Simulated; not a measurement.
Molecular dynamics, with input and output: CH7FGeS (part 1 of 3)

The run: molecular dynamics of CH7FGeS. Method and program: RKS PBE-D4/def2-SVP.

It belongs to a series of runs on one base structure; here: dynamics from the highest image of the converged band. Figures and captions count atoms from 1; the log counts them from 0 in places.

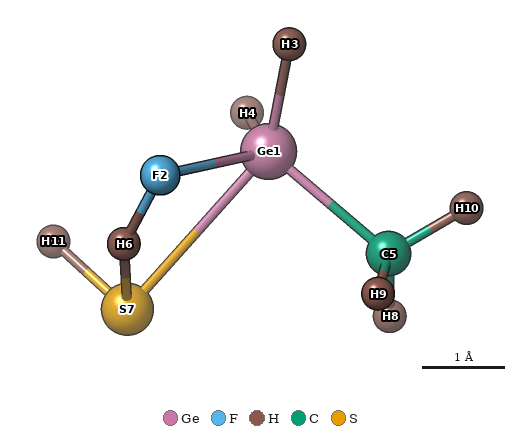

Fig. 1: The starting structure (ball-and-stick view, seen at a tilt; atoms are numbered from 1 in the order of the input). Sticks mark near contacts. Bond lengths as drawn: C–Ge 1.95 Å, C–H 1.11 Å, F–Ge 2.11 Å, F–H 1.14 Å, Ge–H 1.56 Å, Ge–S 2.64 Å and H–S 1.36 to 1.65 Å.

**Input**
```yaml
crystal:
  periodic: [false, false, false]
  atoms:
    - { symbol: Ge, position_ang: [-0.104959, -0.158623, -0.757904] }
    - { symbol: F, position_ang: [1.64511, 0.98431, -0.497139] }
    - { symbol: H, position_ang: [0.747382, -0.701467, -1.949164] }
    - { symbol: H, position_ang: [-1.476153, 0.219001, -1.399275] }
    - { symbol: C, position_ang: [-0.134276, -1.456896, 0.700795] }
    - { symbol: H, position_ang: [1.018221, 1.626064, 0.214177] }
    - { symbol: S, position_ang: [-0.466132, 1.882167, 0.878205] }
    - { symbol: H, position_ang: [-0.977888, -1.258526, 1.387285] }
    - { symbol: H, position_ang: [0.817648, -1.384193, 1.26201] }
    - { symbol: H, position_ang: [-0.215223, -2.478702, 0.279056] }
    - { symbol: H, position_ang: [-0.853631, 2.726765, -0.118147] }
basis:
  gaussian: { orbitals: def2-SVP }
hamiltonian:
  xc: pbe
  dispersion: d4
md:
  timestep: 0.5
  n_steps: 200
  ensemble: nve
  temperature: 100.0
  initial_velocities: maxwell_boltzmann
  seed: 8148
```

Hardware: 2 threads of Intel Xeon (Sapphire Rapids), 16 GiB of memory available, shared host.

Launched with:
```bash
dft run input.yaml --threads 2 --pin off --max-ram 3072MiB --backend cpu --events-out ev --progress --plain --runs-dir out
```

**The program's output**
```
Engine: dft, x86_64-unknown-linux-gnu
Functional definition: PBE
  parameter kappa = 0.804
  parameter beta = 0.06672455060314922
  exchange = pbe_x(kappa = kappa, mu = beta*pi^2/3)
  correlation = pbe_c(beta = beta)
1268 factors; their error is unknown
mean field evaluation 1: about -71182.6029 eV, gradient 6.1e1 eV
mean field evaluation 2: about -71167.5150 eV, gradient 1.0e2 eV
mean field evaluation 4: about -71190.2886 eV, gradient 9.5e0 eV
mean field evaluation 8: about -71190.4827 eV, gradient 1.6e-1 eV
mean field evaluation 16: about -71190.4109 eV, gradient 1.4e-4 eV
mean field -71190.41094241 eV, -2616.1993475397 hartree, gradient 3.8e-5 eV, S^2 0.000000; 0 other end points of the search recorded, 0 dependent functions left out
the calculation of the forces begins
reference -71190.41097785 eV, -2616.1993488422 hartree; 35, 35 occupied and 78, 78 virtual orbitals, 1268 factors
md step     0: t =     0.00 fs  T =   100.0 K  F+E_penalty+E_count = -71190.63433443 eV  E_kin = 0.116334 eV  conserved = -71190.51800043 eV  (27 SCF iters)
these checks for a lower state are left out or cut short: starts, cluster_reference, orbital_swaps, neighbouring_geometries, increment
1268 factors; their error is unknown
mean field -71190.40966893 eV, -2616.1993007405 hartree, gradient 1.4e-5 eV, S^2 0.000000; 0 other end points of the search recorded, 0 dependent functions left out
the calculation of the forces begins
reference -71190.40970439 eV, -2616.1993020433 hartree; 35, 35 occupied and 78, 78 virtual orbitals, 1268 factors
md step     1: t =     0.50 fs  T =    98.8 K  F+E_penalty+E_count = -71190.63296969 eV  E_kin = 0.114985 eV  conserved = -71190.51798508 eV  (30 SCF iters)
[... from here on the SCF iterations and repeated set-up lines of each step are left out, up to the last step ...]
md step     2: t =     1.00 fs  T =    95.4 K  F+E_penalty+E_count = -71190.62891877 eV  E_kin = 0.110978 eV  conserved = -71190.51794040 eV  (30 SCF iters)
md step     3: t =     1.50 fs  T =    90.3 K  F+E_penalty+E_count = -71190.62288445 eV  E_kin = 0.105006 eV  conserved = -71190.51787854 eV  (29 SCF iters)
md step     4: t =     2.00 fs  T =    84.3 K  F+E_penalty+E_count = -71190.61583866 eV  E_kin = 0.098021 eV  conserved = -71190.51781733 eV  (30 SCF iters)
md step     5: t =     2.50 fs  T =    78.2 K  F+E_penalty+E_count = -71190.60874181 eV  E_kin = 0.090968 eV  conserved = -71190.51777400 eV  (30 SCF iters)
md step     6: t =     3.00 fs  T =    72.6 K  F+E_penalty+E_count = -71190.60227438 eV  E_kin = 0.084515 eV  conserved = -71190.51775937 eV  (30 SCF iters)
md step     7: t =     3.50 fs  T =    67.8 K  F+E_penalty+E_count = -71190.59667738 eV  E_kin = 0.078906 eV  conserved = -71190.51777136 eV  (30 SCF iters)
md step     8: t =     4.00 fs  T =    63.6 K  F+E_penalty+E_count = -71190.59176770 eV  E_kin = 0.073968 eV  conserved = -71190.51779987 eV  (30 SCF iters)
md step     9: t =     4.50 fs  T =    59.5 K  F+E_penalty+E_count = -71190.58710087 eV  E_kin = 0.069272 eV  conserved = -71190.51782923 eV  (30 SCF iters)
md step    10: t =     5.00 fs  T =    55.3 K  F+E_penalty+E_count = -71190.58221540 eV  E_kin = 0.064370 eV  conserved = -71190.51784497 eV  (30 SCF iters)
md step    11: t =     5.50 fs  T =    50.7 K  F+E_penalty+E_count = -71190.57685900 eV  E_kin = 0.059020 eV  conserved = -71190.51783907 eV  (30 SCF iters)
md step    12: t =     6.00 fs  T =    45.8 K  F+E_penalty+E_count = -71190.57111941 eV  E_kin = 0.053308 eV  conserved = -71190.51781128 eV  (30 SCF iters)
md step    13: t =     6.50 fs  T =    41.0 K  F+E_penalty+E_count = -71190.56542832 eV  E_kin = 0.047659 eV  conserved = -71190.51776898 eV  (30 SCF iters)
md step    14: t =     7.00 fs  T =    36.7 K  F+E_penalty+E_count = -71190.56044576 eV  E_kin = 0.042721 eV  conserved = -71190.51772475 eV  (30 SCF iters)
md step    15: t =     7.50 fs  T =    33.7 K  F+E_penalty+E_count = -71190.55686523 eV  E_kin = 0.039173 eV  conserved = -71190.51769178 eV  (23 SCF iters)
md step    16: t =     8.00 fs  T =    32.3 K  F+E_penalty+E_count = -71190.55520149 eV  E_kin = 0.037521 eV  conserved = -71190.51768097 eV  (23 SCF iters)
md step    17: t =     8.50 fs  T =    32.6 K  F+E_penalty+E_count = -71190.55562097 eV  E_kin = 0.037924 eV  conserved = -71190.51769691 eV  (23 SCF iters)
md step    18: t =     9.00 fs  T =    34.5 K  F+E_penalty+E_count = -71190.55787055 eV  E_kin = 0.040134 eV  conserved = -71190.51773631 eV  (23 SCF iters)
md step    19: t =     9.50 fs  T =    37.4 K  F+E_penalty+E_count = -71190.56133014 eV  E_kin = 0.043542 eV  conserved = -71190.51778862 eV  (28 SCF iters)
md step    20: t =    10.00 fs  T =    40.7 K  F+E_penalty+E_count = -71190.56517852 eV  E_kin = 0.047340 eV  conserved = -71190.51783888 eV  (30 SCF iters)
md step    21: t =    10.50 fs  T =    43.6 K  F+E_penalty+E_count = -71190.56862532 eV  E_kin = 0.050752 eV  conserved = -71190.51787321 eV  (30 SCF iters)
md step    22: t =    11.00 fs  T =    45.8 K  F+E_penalty+E_count = -71190.57113313 eV  E_kin = 0.053251 eV  conserved = -71190.51788240 eV  (30 SCF iters)
md step    23: t =    11.50 fs  T =    47.0 K  F+E_penalty+E_count = -71190.57255790 eV  E_kin = 0.054692 eV  conserved = -71190.51786612 eV  (30 SCF iters)
md step    24: t =    12.00 fs  T =    47.6 K  F+E_penalty+E_count = -71190.57315239 eV  E_kin = 0.055319 eV  conserved = -71190.51783338 eV  (30 SCF iters)
md step    25: t =    12.50 fs  T =    47.8 K  F+E_penalty+E_count = -71190.57342643 eV  E_kin = 0.055627 eV  conserved = -71190.51779904 eV  (30 SCF iters)
md step    26: t =    13.00 fs  T =    48.3 K  F+E_penalty+E_count = -71190.57391349 eV  E_kin = 0.056135 eV  conserved = -71190.51777811 eV  (30 SCF iters)
md step    27: t =    13.50 fs  T =    49.1 K  F+E_penalty+E_count = -71190.57493509 eV  E_kin = 0.057154 eV  conserved = -71190.51778061 eV  (30 SCF iters)
md step    28: t =    14.00 fs  T =    50.4 K  F+E_penalty+E_count = -71190.57645494 eV  E_kin = 0.058649 eV  conserved = -71190.51780549 eV  (31 SCF iters)
md step    29: t =    14.50 fs  T =    51.8 K  F+E_penalty+E_count = -71190.57808769 eV  E_kin = 0.060244 eV  conserved = -71190.51784330 eV  (31 SCF iters)
md step    30: t =    15.00 fs  T =    52.8 K  F+E_penalty+E_count = -71190.57924573 eV  E_kin = 0.061366 eV  conserved = -71190.51787952 eV  (31 SCF iters)
md step    31: t =    15.50 fs  T =    52.8 K  F+E_penalty+E_count = -71190.57936193 eV  E_kin = 0.061461 eV  conserved = -71190.51790087 eV  (31 SCF iters)
md step    32: t =    16.00 fs  T =    51.7 K  F+E_penalty+E_count = -71190.57809829 eV  E_kin = 0.060199 eV  conserved = -71190.51789942 eV  (31 SCF iters)
md step    33: t =    16.50 fs  T =    49.5 K  F+E_penalty+E_count = -71190.57547262 eV  E_kin = 0.057598 eV  conserved = -71190.51787448 eV  (31 SCF iters)
md step    34: t =    17.00 fs  T =    46.5 K  F+E_penalty+E_count = -71190.57187270 eV  E_kin = 0.054041 eV  conserved = -71190.51783187 eV  (31 SCF iters)
md step    35: t =    17.50 fs  T =    43.1 K  F+E_penalty+E_count = -71190.56796645 eV  E_kin = 0.050185 eV  conserved = -71190.51778190 eV  (30 SCF iters)
md step    36: t =    18.00 fs  T =    40.2 K  F+E_penalty+E_count = -71190.56454028 eV  E_kin = 0.046804 eV  conserved = -71190.51773620 eV  (31 SCF iters)
md step    37: t =    18.50 fs  T =    38.3 K  F+E_penalty+E_count = -71190.56231228 eV  E_kin = 0.044607 eV  conserved = -71190.51770563 eV  (30 SCF iters)
md step    38: t =    19.00 fs  T =    37.9 K  F+E_penalty+E_count = -71190.56176503 eV  E_kin = 0.044069 eV  conserved = -71190.51769647 eV  (28 SCF iters)
md step    39: t =    19.50 fs  T =    39.0 K  F+E_penalty+E_count = -71190.56304470 eV  E_kin = 0.045335 eV  conserved = -71190.51770938 eV  (23 SCF iters)
md step    40: t =    20.00 fs  T =    41.4 K  F+E_penalty+E_count = -71190.56595173 eV  E_kin = 0.048213 eV  conserved = -71190.51773861 eV  (30 SCF iters)
md step    41: t =    20.50 fs  T =    44.9 K  F+E_penalty+E_count = -71190.57003012 eV  E_kin = 0.052256 eV  conserved = -71190.51777392 eV  (30 SCF iters)
md step    42: t =    21.00 fs  T =    48.9 K  F+E_penalty+E_count = -71190.57473054 eV  E_kin = 0.056927 eV  conserved = -71190.51780313 eV  (30 SCF iters)
md step    43: t =    21.50 fs  T =    53.1 K  F+E_penalty+E_count = -71190.57960087 eV  E_kin = 0.061785 eV  conserved = -71190.51781618 eV  (30 SCF iters)
md step    44: t =    22.00 fs  T =    57.3 K  F+E_penalty+E_count = -71190.58444253 eV  E_kin = 0.066634 eV  conserved = -71190.51780866 eV  (30 SCF iters)
md step    45: t =    22.50 fs  T =    61.5 K  F+E_penalty+E_count = -71190.58937654 eV  E_kin = 0.071592 eV  conserved = -71190.51778407 eV  (30 SCF iters)
md step    46: t =    23.00 fs  T =    66.2 K  F+E_penalty+E_count = -71190.59478720 eV  E_kin = 0.077034 eV  conserved = -71190.51775329 eV  (31 SCF iters)
md step    47: t =    23.50 fs  T =    71.7 K  F+E_penalty+E_count = -71190.60115349 eV  E_kin = 0.083423 eV  conserved = -71190.51773064 eV  (30 SCF iters)
md step    48: t =    24.00 fs  T =    78.3 K  F+E_penalty+E_count = -71190.60882643 eV  E_kin = 0.091098 eV  conserved = -71190.51772862 eV  (30 SCF iters)
md step    49: t =    24.50 fs  T =    86.0 K  F+E_penalty+E_count = -71190.61783872 eV  E_kin = 0.100087 eV  conserved = -71190.51775210 eV  (30 SCF iters)
md step    50: t =    25.00 fs  T =    94.6 K  F+E_penalty+E_count = -71190.62782936 eV  E_kin = 0.110033 eV  conserved = -71190.51779607 eV  (30 SCF iters)
md step    51: t =    25.50 fs  T =   103.4 K  F+E_penalty+E_count = -71190.63811835 eV  E_kin = 0.120270 eV  conserved = -71190.51784797 eV  (30 SCF iters)
md step    52: t =    26.00 fs  T =   111.8 K  F+E_penalty+E_count = -71190.64790160 eV  E_kin = 0.130009 eV  conserved = -71190.51789251 eV  (30 SCF iters)
md step    53: t =    26.50 fs  T =   119.1 K  F+E_penalty+E_count = -71190.65648934 eV  E_kin = 0.138572 eV  conserved = -71190.51791695 eV  (30 SCF iters)
md step    54: t =    27.00 fs  T =   125.1 K  F+E_penalty+E_count = -71190.66350352 eV  E_kin = 0.145588 eV  conserved = -71190.51791601 eV  (30 SCF iters)
md step    55: t =    27.50 fs  T =   129.9 K  F+E_penalty+E_count = -71190.66896917 eV  E_kin = 0.151078 eV  conserved = -71190.51789117 eV  (30 SCF iters)
md step    56: t =    28.00 fs  T =   133.6 K  F+E_penalty+E_count = -71190.67328771 eV  E_kin = 0.155437 eV  conserved = -71190.51785093 eV  (30 SCF iters)
md step    57: t =    28.50 fs  T =   136.9 K  F+E_penalty+E_count = -71190.67710495 eV  E_kin = 0.159298 eV  conserved = -71190.51780741 eV  (29 SCF iters)
md step    58: t =    29.00 fs  T =   140.4 K  F+E_penalty+E_count = -71190.68111882 eV  E_kin = 0.163346 eV  conserved = -71190.51777326 eV  (30 SCF iters)
md step    59: t =    29.50 fs  T =   144.5 K  F+E_penalty+E_count = -71190.68587864 eV  E_kin = 0.168120 eV  conserved = -71190.51775837 eV  (30 SCF iters)
md step    60: t =    30.00 fs  T =   149.5 K  F+E_penalty+E_count = -71190.69162911 eV  E_kin = 0.173862 eV  conserved = -71190.51776710 eV  (30 SCF iters)
md step    61: t =    30.50 fs  T =   155.1 K  F+E_penalty+E_count = -71190.69824384 eV  E_kin = 0.180447 eV  conserved = -71190.51779672 eV  (30 SCF iters)
md step    62: t =    31.00 fs  T =   161.1 K  F+E_penalty+E_count = -71190.70527158 eV  E_kin = 0.187435 eV  conserved = -71190.51783698 eV  (30 SCF iters)
md step    63: t =    31.50 fs  T =   166.9 K  F+E_penalty+E_count = -71190.71209269 eV  E_kin = 0.194219 eV  conserved = -71190.51787410 eV  (30 SCF iters)
md step    64: t =    32.00 fs  T =   172.1 K  F+E_penalty+E_count = -71190.71814161 eV  E_kin = 0.200248 eV  conserved = -71190.51789406 eV  (30 SCF iters)
md step    65: t =    32.50 fs  T =   176.4 K  F+E_penalty+E_count = -71190.72313060 eV  E_kin = 0.205244 eV  conserved = -71190.51788610 eV  (30 SCF iters)
md step    66: t =    33.00 fs  T =   180.0 K  F+E_penalty+E_count = -71190.72720195 eV  E_kin = 0.209352 eV  conserved = -71190.51784985 eV  (30 SCF iters)
md step    67: t =    33.50 fs  T =   183.2 K  F+E_penalty+E_count = -71190.73093557 eV  E_kin = 0.213141 eV  conserved = -71190.51779495 eV  (30 SCF iters)
md step    68: t =    34.00 fs  T =   186.9 K  F+E_penalty+E_count = -71190.73519699 eV  E_kin = 0.217458 eV  conserved = -71190.51773918 eV  (31 SCF iters)
md step    69: t =    34.50 fs  T =   191.8 K  F+E_penalty+E_count = -71190.74086210 eV  E_kin = 0.223161 eV  conserved = -71190.51770153 eV  (30 SCF iters)
md step    70: t =    35.00 fs  T =   198.4 K  F+E_penalty+E_count = -71190.74851868 eV  E_kin = 0.230823 eV  conserved = -71190.51769540 eV  (30 SCF iters)
md step    71: t =    35.50 fs  T =   206.8 K  F+E_penalty+E_count = -71190.75826158 eV  E_kin = 0.240539 eV  conserved = -71190.51772234 eV  (31 SCF iters)
md step    72: t =    36.00 fs  T =   216.5 K  F+E_penalty+E_count = -71190.76966911 eV  E_kin = 0.251897 eV  conserved = -71190.51777198 eV  (30 SCF iters)
md step    73: t =    36.50 fs  T =   227.1 K  F+E_penalty+E_count = -71190.78196573 eV  E_kin = 0.264139 eV  conserved = -71190.51782627 eV  (30 SCF iters)
md step    74: t =    37.00 fs  T =   237.6 K  F+E_penalty+E_count = -71190.79430060 eV  E_kin = 0.276433 eV  conserved = -71190.51786732 eV  (30 SCF iters)
md step    75: t =    37.50 fs  T =   247.7 K  F+E_penalty+E_count = -71190.80602784 eV  E_kin = 0.288145 eV  conserved = -71190.51788332 eV  (30 SCF iters)
md step    76: t =    38.00 fs  T =   257.0 K  F+E_penalty+E_count = -71190.81689324 eV  E_kin = 0.299021 eV  conserved = -71190.51787177 eV  (30 SCF iters)
md step    77: t =    38.50 fs  T =   265.8 K  F+E_penalty+E_count = -71190.82707821 eV  E_kin = 0.309239 eV  conserved = -71190.51783886 eV  (29 SCF iters)
md step    78: t =    39.00 fs  T =   274.5 K  F+E_penalty+E_count = -71190.83710626 eV  E_kin = 0.319310 eV  conserved = -71190.51779646 eV  (30 SCF iters)
md step    79: t =    39.50 fs  T =   283.6 K  F+E_penalty+E_count = -71190.84765473 eV  E_kin = 0.329896 eV  conserved = -71190.51775862 eV  (30 SCF iters)
md step    80: t =    40.00 fs  T =   293.6 K  F+E_penalty+E_count = -71190.85933060 eV  E_kin = 0.341593 eV  conserved = -71190.51773782 eV  (30 SCF iters)
md step    81: t =    40.50 fs  T =   304.9 K  F+E_penalty+E_count = -71190.87247227 eV  E_kin = 0.354730 eV  conserved = -71190.51774188 eV  (30 SCF iters)
md step    82: t =    41.00 fs  T =   317.4 K  F+E_penalty+E_count = -71190.88702816 eV  E_kin = 0.369257 eV  conserved = -71190.51777133 eV  (28 SCF iters)
md step    83: t =    41.50 fs  T =   330.7 K  F+E_penalty+E_count = -71190.90254641 eV  E_kin = 0.384727 eV  conserved = -71190.51781983 eV  (28 SCF iters)
md step    84: t =    42.00 fs  T =   344.2 K  F+E_penalty+E_count = -71190.91827780 eV  E_kin = 0.400403 eV  conserved = -71190.51787521 eV  (28 SCF iters)
md step    85: t =    42.50 fs  T =   357.1 K  F+E_penalty+E_count = -71190.93336808 eV  E_kin = 0.415445 eV  conserved = -71190.51792290 eV  (28 SCF iters)
md step    86: t =    43.00 fs  T =   368.9 K  F+E_penalty+E_count = -71190.94708770 eV  E_kin = 0.429137 eV  conserved = -71190.51795045 eV  (28 SCF iters)
md step    87: t =    43.50 fs  T =   379.2 K  F+E_penalty+E_count = -71190.95903115 eV  E_kin = 0.441081 eV  conserved = -71190.51795012 eV  (28 SCF iters, 3 dispersion substeps)
md step    88: t =    44.00 fs  T =   387.9 K  F+E_penalty+E_count = -71190.96922732 eV  E_kin = 0.451304 eV  conserved = -71190.51792365 eV  (28 SCF iters, 3 dispersion substeps)
md step    89: t =    44.50 fs  T =   395.6 K  F+E_penalty+E_count = -71190.97811262 eV  E_kin = 0.460231 eV  conserved = -71190.51788137 eV  (28 SCF iters, 3 dispersion substeps)
md step    90: t =    45.00 fs  T =   402.7 K  F+E_penalty+E_count = -71190.98636983 eV  E_kin = 0.468531 eV  conserved = -71190.51783885 eV  (28 SCF iters, 3 dispersion substeps)
md step    91: t =    45.50 fs  T =   409.9 K  F+E_penalty+E_count = -71190.99468358 eV  E_kin = 0.476872 eV  conserved = -71190.51781175 eV  (28 SCF iters, 3 dispersion substeps)
md step    92: t =    46.00 fs  T =   417.5 K  F+E_penalty+E_count = -71191.00349930 eV  E_kin = 0.485691 eV  conserved = -71190.51780876 eV  (28 SCF iters, 3 dispersion substeps)
md step    93: t =    46.50 fs  T =   425.5 K  F+E_penalty+E_count = -71191.01288253 eV  E_kin = 0.495053 eV  conserved = -71190.51782967 eV  (29 SCF iters, 3 dispersion substeps)
md step    94: t =    47.00 fs  T =   433.8 K  F+E_penalty+E_count = -71191.02252491 eV  E_kin = 0.504660 eV  conserved = -71190.51786503 eV  (29 SCF iters, 3 dispersion substeps)
md step    95: t =    47.50 fs  T =   441.8 K  F+E_penalty+E_count = -71191.03188814 eV  E_kin = 0.513987 eV  conserved = -71190.51790153 eV  (28 SCF iters, 3 dispersion substeps)
md step    96: t =    48.00 fs  T =   449.1 K  F+E_penalty+E_count = -71191.04041407 eV  E_kin = 0.522488 eV  conserved = -71190.51792631 eV  (29 SCF iters, 3 dispersion substeps)
md step    97: t =    48.50 fs  T =   455.4 K  F+E_penalty+E_count = -71191.04772157 eV  E_kin = 0.529789 eV  conserved = -71190.51793223 eV  (29 SCF iters, 3 dispersion substeps)
md step    98: t =    49.00 fs  T =   460.6 K  F+E_penalty+E_count = -71191.05372295 eV  E_kin = 0.535804 eV  conserved = -71190.51791868 eV  (28 SCF iters, 3 dispersion substeps)
md step    99: t =    49.50 fs  T =   464.8 K  F+E_penalty+E_count = -71191.05863819 eV  E_kin = 0.540747 eV  conserved = -71190.51789076 eV  (28 SCF iters, 3 dispersion substeps)
md step   100: t =    50.00 fs  T =   468.5 K  F+E_penalty+E_count = -71191.06291670 eV  E_kin = 0.545059 eV  conserved = -71190.51785736 eV  (29 SCF iters, 3 dispersion substeps)
md step   101: t =    50.50 fs  T =   472.1 K  F+E_penalty+E_count = -71191.06709796 eV  E_kin = 0.549270 eV  conserved = -71190.51782818 eV  (29 SCF iters, 3 dispersion substeps)
md step   102: t =    51.00 fs  T =   476.1 K  F+E_penalty+E_count = -71191.07165440 eV  E_kin = 0.553843 eV  conserved = -71190.51781176 eV  (29 SCF iters, 3 dispersion substeps)
md step   103: t =    51.50 fs  T =   480.6 K  F+E_penalty+E_count = -71191.07685834 eV  E_kin = 0.559045 eV  conserved = -71190.51781311 eV  (29 SCF iters, 3 dispersion substeps)
md step   104: t =    52.00 fs  T =   485.6 K  F+E_penalty+E_count = -71191.08270900 eV  E_kin = 0.564879 eV  conserved = -71190.51783047 eV  (28 SCF iters, 3 dispersion substeps)
md step   105: t =    52.50 fs  T =   490.9 K  F+E_penalty+E_count = -71191.08894860 eV  E_kin = 0.571090 eV  conserved = -71190.51785840 eV  (27 SCF iters, 3 dispersion substeps)
md step   106: t =    53.00 fs  T =   496.2 K  F+E_penalty+E_count = -71191.09515671 eV  E_kin = 0.577270 eV  conserved = -71190.51788687 eV  (27 SCF iters, 3 dispersion substeps)
md step   107: t =    53.50 fs  T =   501.1 K  F+E_penalty+E_count = -71191.10090618 eV  E_kin = 0.583001 eV  conserved = -71190.51790525 eV  (27 SCF iters, 3 dispersion substeps)
md step   108: t =    54.00 fs  T =   505.5 K  F+E_penalty+E_count = -71191.10592922 eV  E_kin = 0.588024 eV  conserved = -71190.51790567 eV  (28 SCF iters, 3 dispersion substeps)
```

Cost: the PBE-D4/def2-SVP dynamics run behind this (11 atoms in its input) needed 4.7 min (wall time) on 2 threads of Intel Xeon Platinum 8488C (Sapphire Rapids). The machine was shared with other jobs. The program was a development build.
